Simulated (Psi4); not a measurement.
**B3LYP/6-31G(d) (Cartesian functions) run of C3H7NO (dimethylformamide)**

Aim: the vertical singlet–triplet gap of C3H7NO (dimethylformamide) at B3LYP/6-31G* (Cartesian functions), from 2 runs. 

The calculation is run with Psi4 1.11.

1 further run of the same task is left out (set aside as unsound or not needed).

### 1 The system as given

C3H7NO has 12 atoms, charge 0, and is taken as a singlet. SMILES: `CN(C)C=O`. The shape is that of a PBE0-D4/def2-TZVP optimisation. This is one conformer, not always the lowest.

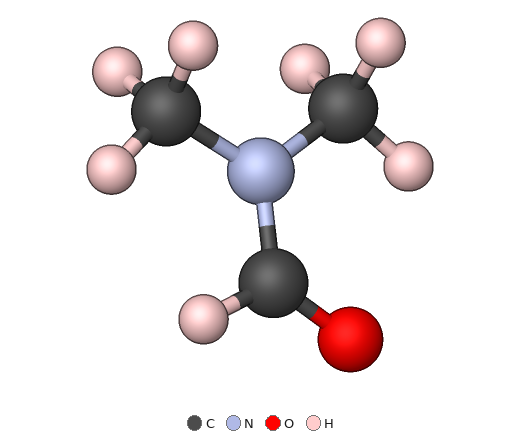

The structure, seen from a chosen angle (carbon dark grey, nitrogen light blue, oxygen red, hydrogen pink).

### 2 Energy and gradient at B3LYP/6-31G(d) (Cartesian functions)

calc.inp

```
memory 1600 mb

molecule {
  0 1
  C
  N 1 R2
  C 2 R3 1 A3
  C 2 R4 3 A4 1 D4
  O 4 R5 2 A5 3 D5
  H 1 R6 2 A6 4 D6
  H 1 R7 6 A7 2 D7
  H 1 R8 6 A8 7 D8
  H 3 R9 2 A9 4 D9
  H 3 R10 9 A10 2 D10
  H 3 R11 10 A11 9 D11
  H 4 R12 5 A12 2 D12

  R2 = 1.439242
  R3 = 1.435745
  A3 = 117.97981
  R4 = 1.352661
  A4 = 121.69298
  D4 = -179.93585
  R5 = 1.210196
  A5 = 125.70549
  D5 = 179.95468
  R6 = 1.08848
  A6 = 108.25133
  D6 = -0.10408
  R7 = 1.094818
  A7 = 109.38634
  D7 = 120.72068
  R8 = 1.094818
  A8 = 109.3801
  D8 = 118.54804
  R9 = 1.095382
  A9 = 111.13682
  D9 = 119.91366
  R10 = 1.09096
  A10 = 108.38128
  D10 = 120.49207
  R11 = 1.095383
  A11 = 108.38083
  D11 = -117.09173
  R12 = 1.106631
  A12 = 122.47901
  D12 = -179.99414
  symmetry c1
  no_reorient
  no_com
}

set puream false
set e_convergence 1e-09
set d_convergence 1e-08
set scf_type pk
set dft_radial_points 99
set dft_spherical_points 590

e, wfn = gradient('b3lyp/6-31G*', return_wfn=True)
oeprop(wfn, 'MAYER_INDICES', 'QUADRUPOLE', 'DIPOLE', title='B3LYP')
print_variables()
```

The run is started by

```console
$ psi4 -i calc.inp -o calc.out -n 1
```

calc.out:

```text
[...]
  Running in c1 symmetry.
[...]
  Nuclear repulsion =  182.588986181546801
[...]
  Multiplicity = 1
[...]
  Nalpha       = 20
  Nbeta        = 20
[...]
    Number of basis functions: 89
[...]
   @RKS iter   1:  -248.20129280428893   -2.18211e-01   9.17134e-03 ADIIS/DIIS
[...]
   @RKS iter  12:  -248.51163269042385   -1.53477e-12   8.52120e-09 DIIS
[...]
    Orbital Energies [Eh]
    ---------------------
    Doubly Occupied:
       1A    -19.109576     2A    -14.368582     3A    -10.276204
       4A    -10.229641     5A    -10.216006     6A     -1.033547
       7A     -0.945067     8A     -0.737840     9A     -0.705171
      10A     -0.571121    11A     -0.518725    12A     -0.483122
      13A     -0.467701    14A     -0.414463    15A     -0.412496
      16A     -0.401826    17A     -0.388204    18A     -0.375089
      19A     -0.250754    20A     -0.242499
[...]
  @RKS Final Energy:  -248.51163269042385
   => Energetics <=
    Nuclear Repulsion Energy =            182.5889861815468009
    One-Electron Energy =                -697.8920834992235314
    Two-Electron Energy =                 294.6435304028972268
    DFT Exchange-Correlation Energy =     -27.8520657756444052
    Empirical Dispersion Energy =           0.0000000000000000
    VV10 Nonlocal Energy =                  0.0000000000000000
    Total Energy =                       -248.5116326904238804
[...]
  -Total Gradient:
     Atom            X                  Y                   Z
    ------   -----------------  -----------------  -----------------
       1        0.000009971019    -0.000548153420     0.006399788973
       2        0.000004216539     0.004053667350     0.000754294052
       3        0.000016495188     0.005384124638    -0.002597116618
       4        0.000002233640     0.003125368283    -0.010650719299
       5       -0.000011183175    -0.016460057289     0.006341159313
       6       -0.000000590389    -0.001412777886     0.000409797949
       7        0.001692638070     0.001125845391     0.001200079405
       8       -0.001703438302     0.001131718207     0.001200617441
       9        0.001692205952     0.001630199624     0.000351092296
      10        0.000000257910     0.000241486567    -0.002059339771
      11       -0.001704818870     0.001636340930     0.000362890264
      12        0.000002030646     0.000089696057    -0.001713770843
[...]
 Multipole Moments:
 ------------------------------------------------------------------------------------
     Multipole            Electronic (a.u.)      Nuclear  (a.u.)        Total (a.u.)
 ------------------------------------------------------------------------------------
 L = 1.  Multiply by 2.5417464519 to convert [e a0] to [Debye]
 Dipole X            :          0.0025683           -0.0035571           -0.0009888
 Dipole Y            :          4.8786362           -6.3681290           -1.4894927
 Dipole Z            :          1.1581490           -1.1006276            0.0575213
 Magnitude           :                                                    1.4906033
 L = 2.  Multiply by 1.3450342976 to convert [e a0^2] to [Debye ang]
 Quadrupole XX       :        -34.0535136           11.2453213          -22.8081923
 Quadrupole XY       :         -0.1495355            0.1464248           -0.0031108
[...]
```

It took 37 s on 1 thread of Intel Xeon Platinum 8375C at 2.90GHz (Ice Lake), shared host; peak memory 0.87 GiB.

### 3 The triplet at the same level

input.in

```
memory 1600 MB

molecule {
  0 3
  C     -1.241570    -0.325000     0.464820
  N      0.012870     0.145170    -0.061240
  C      1.140280    -0.742280    -0.008870
  C      0.110330     1.387660    -0.586990
  O     -0.789600     2.192680    -0.668500
  H     -1.979020     0.466830     0.346660
  H     -1.146260    -0.577460     1.525860
  H     -1.577290    -1.217370    -0.073320
  H      1.375440    -1.021620     1.023860
  H      2.013580    -0.250280    -0.439540
  H      0.947230    -1.660410    -0.574230
  H      1.134020     1.602090    -0.948530
  units angstrom
  symmetry c1
  no_reorient
  no_com
}

set basis 6-31G*
set reference uks
set puream false
set e_convergence 1e-09
set d_convergence 1e-08
set scf_type pk
set dft_radial_points 99
set dft_spherical_points 590
set maxiter 100

result, w = gradient('b3lyp', return_wfn=True)
```

The run is started by

```console
$ psi4 -i input.in -o input.out -n 1
```

input.out:

```text
[...]
  Running in c1 symmetry.
[...]
  Nuclear repulsion =  182.588957340641286
[...]
  Multiplicity = 3
[...]
  Nalpha       = 21
  Nbeta        = 19
[...]
    Number of basis functions: 89
[...]
   @UKS iter   1:  -247.98822048849328   -5.14070e-03   8.98256e-03 DIIS/ADIIS
[...]
   @UKS iter  21:  -248.31822475071505   -1.44951e-12   2.53053e-09 DIIS
[...]
   @S^2 Observed:                2.006823885E+00
[...]
    Orbital Energies [Eh]
    ---------------------
    Alpha Occupied:
       1A    -19.114228     2A    -14.418939     3A    -10.245093
       4A    -10.233001     5A    -10.180131     6A     -1.041004
       7A     -0.973978     8A     -0.757254     9A     -0.713421
      10A     -0.579320    11A     -0.521568    12A     -0.516488
      13A     -0.472139    14A     -0.433932    15A     -0.422690
      16A     -0.405355    17A     -0.401122    18A     -0.394407
      19A     -0.303672    20A     -0.251535    21A     -0.045190
    Alpha Virtual:
      22A      0.074330    23A      0.119375    24A      0.125067
      25A      0.137831    26A      0.139062    27A      0.151210
[...]
  @UKS Final Energy:  -248.31822475071505
   => Energetics <=
    Nuclear Repulsion Energy =            182.5889573406412865
    One-Electron Energy =                -697.6295342392201064
    Two-Electron Energy =                 294.5930287199473696
    DFT Exchange-Correlation Energy =     -27.8706765720835890
    Empirical Dispersion Energy =           0.0000000000000000
    VV10 Nonlocal Energy =                  0.0000000000000000
    Total Energy =                       -248.3182247507150464
[...]
 Multipole Moments:
 ------------------------------------------------------------------------------------
     Multipole            Electronic (a.u.)      Nuclear  (a.u.)        Total (a.u.)
 ------------------------------------------------------------------------------------
 L = 1.  Multiply by 2.5417464519 to convert [e a0] to [Debye]
 Dipole X            :         10.6510372          -10.2135351            0.4375021
 Dipole Y            :        -35.5445870           33.6781132           -1.8664738
 Dipole Z            :         11.4075866          -10.7755207            0.6320659
 Magnitude           :                                                    2.0185737
[...]
  -Total Gradient:
     Atom            X                  Y                   Z
    ------   -----------------  -----------------  -----------------
       1        0.001457957111    -0.001813249502     0.000207254825
       2        0.025156440258     0.077856084335    -0.037886633315
       3       -0.003480791890    -0.003688208851     0.002264899083
       4       -0.176737310754     0.022337164865     0.038610946070
       5        0.144755692596    -0.102183510466     0.002074522073
       6       -0.000014790052    -0.001856050599     0.000765399733
       7       -0.000491133180     0.002098670817    -0.003601460537
       8        0.000708712919     0.004019559438     0.001130344060
       9        0.001321658724     0.000913318530    -0.003117817411
      10        0.000268811126    -0.001464964174     0.000508468674
      11        0.002441537322     0.002479676451     0.000815203170
      12        0.004612827641     0.001298448327    -0.001769817806
[...]
```

It took 79 s on 1 thread of Intel Xeon Platinum 8375C at 2.90GHz (Ice Lake), shared host; peak memory 0.87 GiB.

### 4 Outcome

At B3LYP/6-31G* (Cartesian functions):

| quantity | value |
| --- | --- |
| singlet: total energy | -248.51163 Eh |
| singlet: dipole moment | 3.79 D |
| singlet: HOMO energy | -6.60 eV |
| singlet: LUMO energy | 0.98 eV |
| singlet: HOMO–LUMO gap | 7.58 eV |
| singlet: largest force on an atom | 0.907 eV/Å |
| triplet: total energy | -248.31822 Eh |
| triplet: dipole moment | 5.13 D |
| triplet: HOMO energy (highest over α and β) | -1.23 eV |
| triplet: ⟨S²⟩ | 2.007 |
| triplet: largest force on an atom | 9.373 eV/Å |
| vertical energy of the triplet above the singlet | 5.263 eV |

What this shows: At this shape the triplet lies 5.26 eV (508 kJ/mol) above the singlet. The largest force (singlet) is 0.91 eV/Å: the shape isn't a stationary point for this species at this level.
